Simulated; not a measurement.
# Heat capacity of Sr₃SnO from its phonons

Sr₃SnO (space group Pm3̄m, No. 221), a = 5.092 Å. The phonons behind the curve were computed with PBEsol from force constants that density-functional perturbation theory gave on 2 × 2 × 2 wavevectors (a plane-wave cutoff of 420 eV and 8 × 8 × 8 k-points), at the computed lattice constants.

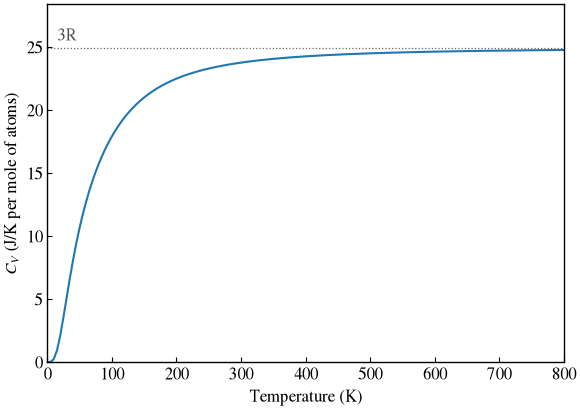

At 300 K the heat capacity is 23.8 J/K per mole of atoms, 95 % of the classical 3R = 24.9. Half of 3R is reached at 59 K and 90 % at 198 K. The highest phonon frequency is 346 cm⁻¹, which corresponds to 498 K: far below that temperature the stiffest modes are hardly excited. The calculation is harmonic and at constant volume, so a measured heat capacity at constant pressure lies somewhat higher at high temperature.

The run (DFPT phonons, PBEsol, Sr3SnO, 5 atoms, k-mesh 8×8×8, cutoff 420 eV, q-mesh 2×2×2) took 5.1 min on 4 threads of Arm Neoverse V1, shared host.
